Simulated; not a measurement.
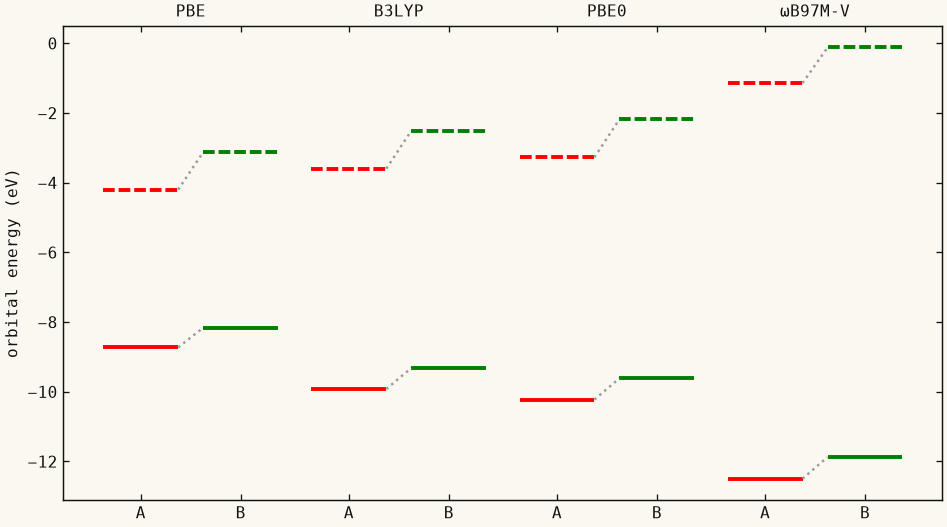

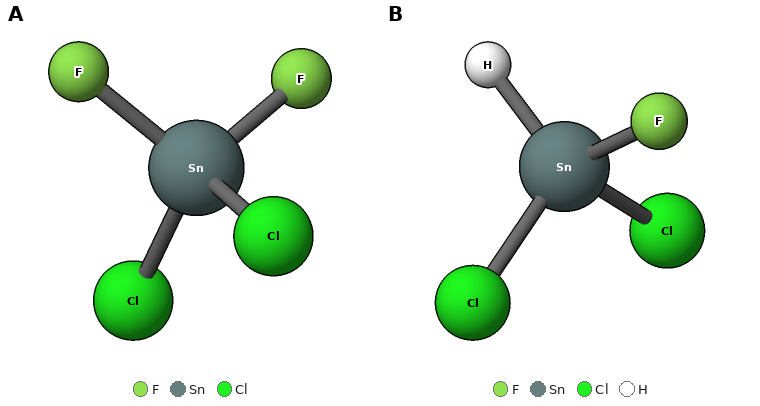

One change: A, SnCl₂F₂ (SMILES [F][Sn]([F])([Cl])[Cl]), becomes B, SnHCl₂F (SMILES [F][SnH]([Cl])[Cl]). F on Sn is replaced by H. HOMO (solid) and LUMO (dashed) computed in def2-TZVPP at PBE0-D4/def2-TZVP geometries, both minima by their frequencies, gas phase.

What does the change do to HOMO and LUMO?

Answer. PBE: the HOMO rises by 0.56 eV, the LUMO rises by 1.07 eV, and the separation goes from 4.53 to 5.04 eV. B3LYP: the HOMO rises by 0.60 eV, the LUMO rises by 1.09 eV, and the separation goes from 6.32 to 6.81 eV. PBE0: the HOMO rises by 0.61 eV, the LUMO rises by 1.09 eV, and the separation goes from 6.95 to 7.44 eV. ωB97M-V: the HOMO rises by 0.62 eV, the LUMO rises by 1.02 eV, and the separation goes from 11.35 to 11.76 eV.

Do the functionals agree on the effect?

Answer. They agree on the direction for both levels; the HOMO shift lies between 0.56 and 0.62 eV and the LUMO shift between 1.02 and 1.09 eV, while the separations themselves differ by up to 6.8 eV between functionals.

Note: core potentials past krypton; spin-orbit coupling is left out, and with Sn it can shift these values.
